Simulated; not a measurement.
# Layer-resolved density of states of 1T-PtSSe bilayer, like faces together

The density of states of 1T-PtSSe bilayer, like faces together, projected onto the atoms of each layer (PBE-D3(BJ), 18 × 18 k-points in the plane). Symbols along the top name the layers, the dashed line is the valence edge. The brightest or darkest 1 % of values share one colour.

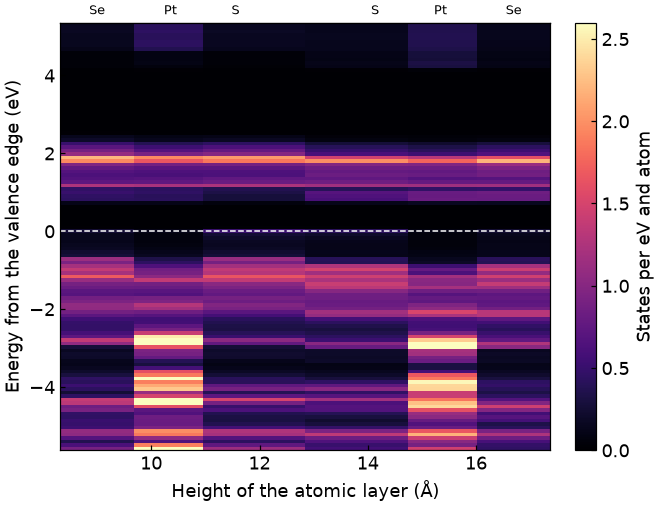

On this mesh of k-points the gap is 0.69 eV, and no layer has states in it. In the top 1 eV of the valence band the S layer at 11.6 Å has the most states per atom (0.54 per eV), in the lowest 1 eV of the conduction band several layers, among them the Se one at 16.7 Å, (0.76). Spin–orbit coupling is left out. Whether such a sheet can be made isn't tested here.

Values given without a source come from calculations.

Cost of the run (SCF, bands and DOS, PBE-D3(BJ), PtSeS, 6 atoms, k-mesh 18×18×1, cutoff 420 eV): 42 s of wall time on 4 threads of Intel Xeon Platinum 8175M at 2.50GHz (Skylake/Cascade Lake), shared host.
